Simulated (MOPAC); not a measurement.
AsF₆ (charge −1): frequency calculation

AsF₆, charge −1, SMILES F[As-](F)(F)(F)(F)F, computed with PM6-D3, closed shell, dispersion D3, COSMO solvent dmso (MOPAC 23.2.5).

The geometry was optimised with PM6-D3.

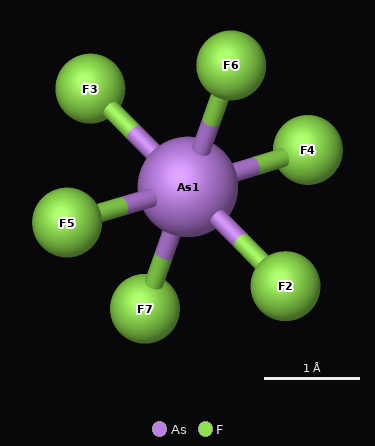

*The structure (ball-and-stick view, seen at a tilt; atoms are numbered from 1 in the order of the input).*

Bond lengths as drawn: As–F 1.69 Å.

## Input file (run.mop)
```
FORCE EPS=46.8 THERMO(300,900,200) CHARGE=-1 PM6-D3 AUX(PRECISION=6) THREADS=1
AsF6 charge -1

As    -0.001779 +1    -0.017934 +1     0.001243 +1
F     -0.004933 +1    -0.018266 +1     1.693960 +1
F      0.008355 +1    -0.033263 +1    -1.692270 +1
F      1.692186 +1    -0.021856 +1     0.000641 +1
F     -1.695895 +1    -0.007954 +1    -0.014298 +1
F      0.003965 +1     1.675157 +1    -0.005025 +1
F     -0.005880 +1    -1.711320 +1     0.012787 +1
```

Machine: 1 thread of Arm Neoverse N1, 54 GiB of memory available, shared host.

Launch command:
```bash
mopac run.mop
```

## The program's output
```
MOPAC v23.2.5
PM6-D3 CALCULATION RESULTS

 *  PM6-D3     - CORRECT DISPERSION USING D3 METHOD
 *
 *
 *
 *                 CHARGE ON SYSTEM = -1
 *
 *
 *
 *  EPS=46.8   - USE COSMO IMPLICIT SOLVATION MODEL
 *  FORCE      - FORCE CALCULATION SPECIFIED
 *  THREADS=1  - MULTI-THREADING NOT USED
 *  AUX        - OUTPUT AUXILIARY INFORMATION
 *  THERMO     - THERMODYNAMIC QUANTITIES TO BE CALCULATED
FORCE EPS=46.8 THERMO(300,900,200) CHARGE=-1 PM6-D3 AUX(PRECISION=6) THREADS=1
 AsF6 charge -1

   ATOM   CHEMICAL          X               Y               Z
  NUMBER   SYMBOL      (ANGSTROMS)     (ANGSTROMS)     (ANGSTROMS)

     1      As         -0.00177900  *  -0.01793400  *   0.00124300  *
     2       F         -0.00493300  *  -0.01826600  *   1.69396000  *
     3       F          0.00835500  *  -0.03326300  *  -1.69227000  *
     4       F          1.69218600  *  -0.02185600  *   0.00064100  *
     5       F         -1.69589500  *  -0.00795400  *  -0.01429800  *
     6       F          0.00396500  *   1.67515700  *  -0.00502500  *
     7       F         -0.00588000  *  -1.71132000  *   0.01278700  *

          CARTESIAN COORDINATES

    NO.       ATOM           X           Y           Z

     1        As         -0.0018     -0.0179      0.0012
     2         F         -0.0049     -0.0183      1.6940
     3         F          0.0084     -0.0333     -1.6923
     4         F          1.6922     -0.0219      0.0006
     5         F         -1.6959     -0.0080     -0.0143
     6         F          0.0040      1.6752     -0.0050
     7         F         -0.0059     -1.7113      0.0128

           Empirical Formula: As F6  =     7 atoms

      MOLECULAR POINT GROUP   :   Oh

      RHF CALCULATION, NO. OF DOUBLY OCCUPIED LEVELS = 24

          HEAT OF FORMATION =    -500.166223 KCALS/MOLE

          CARTESIAN COORDINATE DERIVATIVES

   NUMBER  ATOM         X            Y            Z

     1      As      0.483665     0.004358     0.094170
     2       F     -0.108584     0.139772    -0.012779
     3       F     -0.055736     0.062336     0.060995
     4       F     -0.111624     0.100374     0.094108
     5       F     -0.116933    -0.236316    -0.396115
     6       F     -0.093494    -0.062394     0.033862
     7       F      0.002706    -0.008130     0.125758

 DIPOLE           X         Y         Z       TOTAL
 POINT-CHG.     0.041    -0.045    -0.011     0.062
 HYBRID         0.001    -0.001    -0.001     0.001
 SUM            0.042    -0.046    -0.012     0.063

          GRADIENT NORM =   0.75664

          TIME FOR SCF CALCULATION =    0.02

          TIME FOR DERIVATIVES     =    0.01

          MOLECULAR WEIGHT =  188.91

          ROTATIONAL CONSTANTS IN CM(-1)

          A =    0.07741918   B =    0.07732846   C =    0.07729404

           PRINCIPAL MOMENTS OF INERTIA IN UNITS OF 10**(-40)*GRAM-CM**2

          A =      361.5739   B =      361.9981   C =      362.1592

          ORIENTATION OF MOLECULE IN FORCE CALCULATION

    NO.       ATOM         X         Y         Z

     1         As       0.0012   -0.0013   -0.0004
     2          F       1.6939   -0.0013   -0.0004
     3          F      -1.6924    0.0159   -0.0004
     4          F      -0.0026    0.6918    1.5453
     5          F      -0.0112   -0.6999   -1.5438
     6          F      -0.0054   -1.5454    0.6940
     7          F       0.0131    1.5439   -0.6933

    FIRST DERIVATIVES WILL BE USED IN THE CALCULATION OF SECOND DERIVATIVES

          ESTIMATED TIME TO COMPLETE CALCULATION =        0.98 SECONDS

    FOR POINT-GROUP Oh   THERE ARE  48 UNIQUE SYMMETRY FUNCTIONS.

 STEP:   1 TIME =     0.02 SECS, INTEGRAL =      0.02 TIME LEFT: 172799.96
 STEP:   2 TIME =     0.02 SECS, INTEGRAL =      0.04 TIME LEFT: 172799.94
 STEP:   3 TIME =     0.02 SECS, INTEGRAL =      0.05 TIME LEFT: 172799.92
 STEP:   4 TIME =     0.02 SECS, INTEGRAL =      0.07 TIME LEFT: 172799.90
 STEP:   5 TIME =     0.02 SECS, INTEGRAL =      0.09 TIME LEFT: 172799.89
 STEP:   6 TIME =     0.02 SECS, INTEGRAL =      0.11 TIME LEFT: 172799.87
 STEP:   7                       INTEGRAL =      0.11 TIME LEFT: 172799.87
 STEP:   8                       INTEGRAL =      0.11 TIME LEFT: 172799.87
 STEP:   9                       INTEGRAL =      0.11 TIME LEFT: 172799.87
 STEP:  10                       INTEGRAL =      0.11 TIME LEFT: 172799.87
 STEP:  11                       INTEGRAL =      0.11 TIME LEFT: 172799.87
 STEP:  12                       INTEGRAL =      0.11 TIME LEFT: 172799.87
 STEP:  13                       INTEGRAL =      0.11 TIME LEFT: 172799.87
 STEP:  14                       INTEGRAL =      0.11 TIME LEFT: 172799.87
 STEP:  15                       INTEGRAL =      0.11 TIME LEFT: 172799.87
 STEP:  16                       INTEGRAL =      0.11 TIME LEFT: 172799.87
 STEP:  17                       INTEGRAL =      0.11 TIME LEFT: 172799.87
 STEP:  18                       INTEGRAL =      0.11 TIME LEFT: 172799.87
 STEP:  19                       INTEGRAL =      0.11 TIME LEFT: 172799.87
 STEP:  20                       INTEGRAL =      0.11 TIME LEFT: 172799.87
 STEP:  21                       INTEGRAL =      0.11 TIME LEFT: 172799.87

(To convert to Hartree/Bohr^2, multiply by (10^(-21) x N x a0^2)/(4.184 x 627.51) =  0.0642)

           FORCE MATRIX IN MILLIDYNES/ANGSTROM

                 As  1       F  2       F  3       F  4       F  5       F  6
 ------------------------------------------------------------------------------
    As    1   9.950132
     F    2   2.681802   3.020091
     F    3   2.681925   0.036138   3.020091
     F    4   2.672427   0.271969   0.293048   3.020091
     F    5   2.668900   0.293048   0.271969   0.036138   3.020091
     F    6   2.682626   0.260334   0.258155   0.258155   0.260334   3.020091
     F    7   2.675594   0.258155   0.260334   0.260334   0.258155   0.036138

                  F  7
 ------------------
     F    7   3.020091

          HEAT OF FORMATION =    -500.166223 KCALS/MOLE

          ZERO POINT ENERGY       6.590 KCAL/MOL

           NORMAL COORDINATE ANALYSIS (Total motion = 1 Angstrom)

   Root No.       1         2         3         4         5         6         7         8

                 1 T2u     1 T2u     1 T2u     1 T2g     1 T2g     1 T2g     1 T1u     1 T1u

                  57.6      57.6      57.6     146.2     146.2     146.2     195.2     195.2

           1    0.0000   -0.0000   -0.0000   -0.0000   -0.0000   -0.0000    0.0528   -0.0453
           2   -0.0000    0.0000    0.0000    0.0000    0.0000    0.0000   -0.0445    0.0859
           3   -0.0000   -0.0000   -0.0000    0.0000   -0.0000   -0.0000    0.0944    0.0659
           4   -0.0012    0.0008   -0.0006   -0.0007    0.0006    0.0013    0.0470   -0.0399
           5   -0.0910    0.1692   -0.0801   -0.1433    0.1054    0.1060    0.0628   -0.1212
           6    0.1798    0.1020    0.0105   -0.0952    0.0463   -0.1790   -0.1333   -0.0933
           7   -0.0013    0.0008   -0.0006    0.0007   -0.0006   -0.0013    0.0469   -0.0399
           8   -0.0918    0.1696   -0.0800    0.1433   -0.1054   -0.1060    0.0617   -0.1207
           9    0.1799    0.1015    0.0106    0.0952   -0.0463    0.1790   -0.1333   -0.0941
          10   -0.0446    0.0609    0.2025   -0.1449    0.0863   -0.1199   -0.0751    0.0639
          11    0.1440   -0.1031    0.0692    0.1026    0.1587   -0.0146    0.1261   -0.0330
          12   -0.0647    0.0463   -0.0310   -0.0461   -0.0712    0.0065    0.0075    0.1049
          13   -0.0443    0.0611    0.2023    0.1449   -0.0863    0.1199   -0.0746    0.0644
          14    0.1432   -0.1036    0.0691   -0.1026   -0.1587    0.0146    0.1268   -0.0324
          15   -0.0643    0.0465   -0.0310    0.0461    0.0712   -0.0065    0.0071    0.1046
          16    0.0461   -0.0622   -0.2018    0.0912   -0.0775   -0.1701   -0.0757    0.0648
          17   -0.0520   -0.0659    0.0109   -0.0466   -0.0708    0.0081   -0.1010   -0.0158
          18   -0.1150   -0.1480    0.0205   -0.1020   -0.1592    0.0149   -0.0604   -0.1413
          19    0.0453   -0.0615   -0.2018   -0.0912    0.0775    0.1701   -0.0767    0.0655
          20   -0.0524   -0.0661    0.0109    0.0466    0.0708   -0.0081   -0.1007   -0.0155
          21   -0.1158   -0.1485    0.0204    0.1020    0.1592   -0.0149   -0.0598   -0.1407

   Root No.       9        10        11        12        13        14        15

                 1 T1u     1 Eg      1 Eg      1 A1g     2 T1u     2 T1u     2 T1u

                 195.2     484.7     484.7     587.6     618.6     618.6     618.6

           1    0.0945   -0.0000   -0.0000   -0.0000   -0.0957    0.0756   -0.0500
           2    0.0664    0.0000    0.0000    0.0000   -0.0181   -0.0766   -0.1119
           3   -0.0215   -0.0000    0.0000    0.0000   -0.0913   -0.0641    0.0746
           4    0.0802    0.0816    0.2500    0.1667    0.2006   -0.1588    0.1024
           5   -0.0955   -0.0002   -0.0017   -0.0009   -0.0018   -0.0037   -0.0074
           6    0.0313    0.0004    0.0006   -0.0000   -0.0044   -0.0039    0.0048
           7    0.0802   -0.0816   -0.2500   -0.1667    0.2006   -0.1589    0.1024
           8   -0.0956    0.0002    0.0017    0.0009   -0.0032   -0.0032   -0.0074
           9    0.0312   -0.0004   -0.0006    0.0000   -0.0051   -0.0048    0.0048
          10   -0.1339   -0.0002    0.0002    0.0004   -0.0064    0.0042   -0.0030
          11   -0.0870   -0.1026   -0.0213    0.0684    0.0787    0.0745   -0.0263
          12    0.0461   -0.2280   -0.0473    0.1520    0.1725    0.1727   -0.0392
          13   -0.1338    0.0002   -0.0002   -0.0004   -0.0051    0.0048   -0.0030
          14   -0.0871    0.1026    0.0213   -0.0684    0.0790    0.0748   -0.0263
          15    0.0462    0.2280    0.0473   -0.1520    0.1724    0.1725   -0.0392
          16   -0.1326   -0.0010    0.0017   -0.0008   -0.0056    0.0048   -0.0008
          17    0.0517   -0.1537    0.1807   -0.1520   -0.0407    0.0798    0.2543
          18   -0.0349    0.0688   -0.0812    0.0684    0.0121   -0.0419   -0.1128
          19   -0.1326    0.0010   -0.0017    0.0008   -0.0066    0.0057   -0.0008
          20    0.0516    0.1537   -0.1807    0.1520   -0.0406    0.0799    0.2543
          21   -0.0350   -0.0688    0.0812   -0.0684    0.0125   -0.0416   -0.1127

           MASS-WEIGHTED COORDINATE ANALYSIS (NORMAL COORDINATES)

   Root No.       1         2         3         4         5         6         7         8

                 1 T2u     1 T2u     1 T2u     1 T2g     1 T2g     1 T2g     1 T1u     1 T1u

                  57.6      57.6      57.6     146.2     146.2     146.2     195.2     195.2

           1    0.0000   -0.0000   -0.0000   -0.0000   -0.0000   -0.0000    0.2444   -0.2091
           2   -0.0000    0.0000    0.0000    0.0000    0.0000    0.0000   -0.2061    0.3961
           3   -0.0000   -0.0000   -0.0000    0.0000   -0.0000   -0.0000    0.4368    0.3039
           4   -0.0030    0.0020   -0.0014   -0.0016    0.0014    0.0032    0.1094   -0.0927
           5   -0.2198    0.4085   -0.1843   -0.3493    0.2523    0.2539    0.1464   -0.2815
           6    0.4347    0.2462    0.0242   -0.2321    0.1109   -0.4288   -0.3107   -0.2168
           7   -0.0030    0.0020   -0.0014    0.0016   -0.0014   -0.0032    0.1094   -0.0927
           8   -0.2218    0.4096   -0.1841    0.3493   -0.2523   -0.2539    0.1438   -0.2804
           9    0.4349    0.2451    0.0245    0.2321   -0.1109    0.4288   -0.3107   -0.2185
          10   -0.1078    0.1470    0.4657   -0.3531    0.2066   -0.2872   -0.1750    0.1485
          11    0.3480   -0.2491    0.1592    0.2502    0.3796   -0.0350    0.2938   -0.0767
          12   -0.1563    0.1119   -0.0714   -0.1125   -0.1704    0.0156    0.0174    0.2436
          13   -0.1072    0.1476    0.4654    0.3531   -0.2066    0.2872   -0.1739    0.1497
          14    0.3460   -0.2502    0.1591   -0.2502   -0.3796    0.0350    0.2954   -0.0753
          15   -0.1554    0.1124   -0.0713    0.1125    0.1704   -0.0156    0.0167    0.2430
          16    0.1114   -0.1501   -0.4642    0.2224   -0.1855   -0.4075   -0.1764    0.1504
          17   -0.1258   -0.1592    0.0251   -0.1135   -0.1695    0.0195   -0.2354   -0.0367
          18   -0.2779   -0.3573    0.0471   -0.2486   -0.3809    0.0356   -0.1408   -0.3281
          19    0.1095   -0.1486   -0.4642   -0.2224    0.1855    0.4075   -0.1788    0.1521
          20   -0.1267   -0.1597    0.0250    0.1135    0.1695   -0.0195   -0.2347   -0.0361
          21   -0.2800   -0.3583    0.0469    0.2486    0.3809   -0.0356   -0.1393   -0.3267

   Root No.       9        10        11        12        13        14        15

                 1 T1u     1 Eg      1 Eg      1 A1g     2 T1u     2 T1u     2 T1u

                 195.2     484.7     484.7     587.6     618.6     618.6     618.6

           1    0.4354   -0.0000   -0.0000   -0.0000   -0.3995    0.3363   -0.1942
           2    0.3060    0.0000    0.0000    0.0000   -0.0755   -0.3406   -0.4344
           3   -0.0993   -0.0000    0.0000    0.0000   -0.3809   -0.2851    0.2898
           4    0.1861    0.1848    0.5470    0.4083    0.4215   -0.3556    0.2002
           5   -0.2217   -0.0004   -0.0037   -0.0023   -0.0037   -0.0084   -0.0145
           6    0.0727    0.0009    0.0013   -0.0000   -0.0091   -0.0088    0.0094
           7    0.1861   -0.1848   -0.5470   -0.4082    0.4215   -0.3556    0.2002
           8   -0.2218    0.0004    0.0037    0.0023   -0.0068   -0.0071   -0.0145
           9    0.0724   -0.0009   -0.0013    0.0000   -0.0108   -0.0108    0.0094
          10   -0.3108   -0.0004    0.0005    0.0009   -0.0135    0.0094   -0.0058
          11   -0.2019   -0.2322   -0.0465    0.1674    0.1653    0.1667   -0.0515
          12    0.1071   -0.5163   -0.1035    0.3723    0.3625    0.3866   -0.0767
          13   -0.3104    0.0004   -0.0005   -0.0009   -0.0107    0.0106   -0.0058
          14   -0.2021    0.2322    0.0465   -0.1675    0.1659    0.1675   -0.0514
          15    0.1072    0.5163    0.1035   -0.3723    0.3622    0.3862   -0.0767
          16   -0.3077   -0.0022    0.0037   -0.0021   -0.0117    0.0107   -0.0015
          17    0.1200   -0.3480    0.3954   -0.3723   -0.0855    0.1785    0.4972
          18   -0.0810    0.1559   -0.1777    0.1675    0.0255   -0.0939   -0.2205
          19   -0.3078    0.0022   -0.0037    0.0021   -0.0138    0.0127   -0.0015
          20    0.1199    0.3480   -0.3954    0.3723   -0.0852    0.1790    0.4973
          21   -0.0812   -0.1559    0.1777   -0.1675    0.0262   -0.0931   -0.2204

          DESCRIPTION OF VIBRATIONS

 VIBRATION          3    1T2u        ATOM PAIR     ENERGY CONTRIBUTION    RADIAL
 FREQUENCY            57.61         As1 -- F 4         +24.7% ( 95.6%)      0.0%
 TRANSITION DIPOLE   0.0000         As1 -- F 5         +24.7% ( 95.5%)      0.0%
 TRAVEL (Ang.)       0.5293         As1 -- F 6         +21.8% ( 89.8%)      0.0%
 REDUCED MASS        4.1775         As1 -- F 7         +21.8% ( 89.8%)      0.0%
 EFFECTIVE MASS     18.9984
 FORCE CONSTANT      0.0082

 VIBRATION          6    1T2g        ATOM PAIR     ENERGY CONTRIBUTION    RADIAL
 FREQUENCY           146.25         As1 -- F 3         +24.8% ( 37.7%)      0.0%
 TRANSITION DIPOLE   0.0000         As1 -- F 2         +24.8% ( 37.7%)      0.0%
 TRAVEL (Ang.)       0.3540         As1 -- F 7         +16.8% ( 31.0%)      0.0%
 REDUCED MASS        3.6800         As1 -- F 6         +16.8% ( 31.0%)      0.0%
 EFFECTIVE MASS     18.9984
 FORCE CONSTANT      0.0464

 VIBRATION          9    1T1u        ATOM PAIR     ENERGY CONTRIBUTION    RADIAL
 FREQUENCY           195.18         As1 -- F 4         +19.7% (104.6%)      0.0%
 TRANSITION DIPOLE   4.6738         As1 -- F 5         +19.7% (104.6%)      0.1%
 TRAVEL (Ang.)       0.2067         As1 -- F 7         +16.5% ( 95.6%)      5.7%
 REDUCED MASS        8.0831         As1 -- F 6         +16.5% ( 95.6%)      5.5%
 EFFECTIVE MASS     48.4277         As1 -- F 3         +13.9% ( 87.8%)     16.1%
 FORCE CONSTANT      0.1814         As1 -- F 2         +13.9% ( 87.8%)     16.8%

 VIBRATION         11    1Eg         ATOM PAIR     ENERGY CONTRIBUTION    RADIAL
 FREQUENCY           484.74         As1 -- F 2         +29.9% ( 58.6%)    100.0%
 TRANSITION DIPOLE   0.0000         As1 -- F 3         +29.9% ( 58.6%)    100.0%
 TRAVEL (Ang.)       0.1711         As1 -- F 7         +18.8% ( 46.4%)    100.0%
 REDUCED MASS        4.7496         As1 -- F 6         +18.8% ( 46.4%)    100.0%
 EFFECTIVE MASS     18.9984
 FORCE CONSTANT      0.6576

 VIBRATION         12    1A1g        ATOM PAIR     ENERGY CONTRIBUTION    RADIAL
 FREQUENCY           587.62         As1 -- F 5         +16.7% ( 36.1%)    100.0%
 TRANSITION DIPOLE   0.0005         As1 -- F 6         +16.7% ( 36.1%)    100.0%
 TRAVEL (Ang.)       0.1904         As1 -- F 2         +16.7% ( 36.1%)    100.0%
 REDUCED MASS        3.1664         As1 -- F 7         +16.7% ( 36.1%)    100.0%
 EFFECTIVE MASS     18.9984         As1 -- F 3         +16.7% ( 36.1%)    100.0%
 FORCE CONSTANT      0.6442         As1 -- F 4         +16.7% ( 36.1%)    100.0%

 VIBRATION         15    2T1u        ATOM PAIR     ENERGY CONTRIBUTION    RADIAL
 FREQUENCY           618.60         As1 -- F 6         +32.1% ( 70.0%)     96.4%
 TRANSITION DIPOLE   7.0856         As1 -- F 7         +32.1% ( 70.0%)     96.4%
 TRAVEL (Ang.)       0.1014         As1 -- F 3         +10.3% ( 39.7%)     37.1%
 REDUCED MASS       10.6089         As1 -- F 2         +10.3% ( 39.7%)     37.9%
 EFFECTIVE MASS     32.5715
 FORCE CONSTANT      2.3919

      SYMMETRY NUMBER FOR POINT-GROUP Oh  = 24

          SYSTEM IS A GROUND STATE

 AsF6 charge -1

          MOLECULE IS NOT LINEAR

          THERE ARE 15 GENUINE VIBRATIONS IN THIS SYSTEM
          THIS THERMODYNAMICS CALCULATION IS LIMITED TO
          MOLECULES WHICH HAVE NO INTERNAL ROTATIONS

                    CALCULATED THERMODYNAMIC PROPERTIES
                                          *
   TEMP. (K)   PARTITION FUNCTION   H.O.F.    ENTHALPY  HEAT CAPACITY ENTROPY
                                   KCAL/MOL   CAL/MOLE    CAL/K/MOL  CAL/K/MOL

 298.00  VIB.     0.3595D+04                  4514.3989    23.7828    31.4187
         ROT.     0.1023D+05                   888.2803     2.9808    21.3295
         INT.     0.3679D+08                  5402.6792    26.7636    52.7482
         TRA.     0.2510D+28                  1480.4672     4.9680    41.6119
         TOT.                     -500.166    6883.1464    31.7316    94.3601

 300.00  VIB.     0.3783D+04                  4562.0223    23.8405    31.5780
         ROT.     0.1034D+05                   894.2419     2.9808    21.3495
         INT.     0.3911D+08                  5456.2642    26.8213    52.9274
         TRA.     0.2536D+28                  1490.4032     4.9680    41.6451
         TOT.                     -500.103    6946.6674    31.7893    94.5726

 500.00  VIB.     0.3290D+06                  9729.1353    27.2010    44.7031
         ROT.     0.2224D+05                  1490.4032     2.9808    22.8721
         INT.     0.7317D+10                 11219.5385    30.1818    67.5753
         TRA.     0.5456D+28                  2484.0053     4.9680    44.1829
         TOT.                     -493.346   13703.5438    35.1498   111.7582

 700.00  VIB.     0.1094D+08                 15306.5373    28.3969    54.0751
         ROT.     0.3684D+05                  2086.5645     2.9808    23.8751
         INT.     0.4031D+12                 17393.1018    31.3777    77.9502
         TRA.     0.9037D+28                  3477.6075     4.9680    45.8545
         TOT.                     -486.179   20870.7092    36.3458   123.8048

 900.00  VIB.     0.1918D+09                 21045.7514    28.9327    61.2841
         ROT.     0.5371D+05                  2682.7257     2.9808    24.6242
         INT.     0.1030D+14                 23728.4772    31.9135    85.9083
         TRA.     0.1318D+29                  4471.2096     4.9680    47.1031
         TOT.                     -478.850   28199.6867    36.8815   133.0114

   *: NOTE: HEATS OF FORMATION ARE RELATIVE TO THE
            ELEMENTS IN THEIR STANDARD STATE AT 298K
              (=  Standard Enthalpy of Formation).

            Hvib:  Zero-point energy is not included.
                   frequencies of less than zero cm-1 are not included.
            Hrot = (3/2)RT
            Htra = (3/2)RT + pV = (5/2)RT

            Heat capacity is Cp, not Cv

           FORCE CONSTANT IN CARTESIAN COORDINATES (Millidynes/A)

    ATOM   CHEMICAL       X               Y               Z
   NUMBER   SYMBOL  FORCE CONSTANT  FORCE CONSTANT  FORCE CONSTANT

      1      As        5.735853        5.735853        5.735853
      2       F        3.018810        0.137278        0.137173
      3       F        3.018810        0.137278        0.137173
      4       F        0.137140        0.620820        2.535301
      5       F        0.137140        0.620820        2.535301
      6       F        0.137311        2.535163        0.620786
      7       F        0.137311        2.535163        0.620786

 *                    *
 * JOB ENDED NORMALLY *
 *                    *

 TOTAL JOB TIME:             0.14 SECONDS

 == MOPAC DONE ==
```

## Key numbers

| quantity | value |
| --- | --- |
| outcome | converged |
| heat of formation | −500.17 kcal/mol |
| basis functions | 33 |
| zero-point energy | 0.010502 hartree |
| wavenumbers, lowest and highest | 58 and 619 cm⁻¹ |
| peak memory | 0.12 GiB |

## Notes

MOPAC's energies along a path are heats of formation.
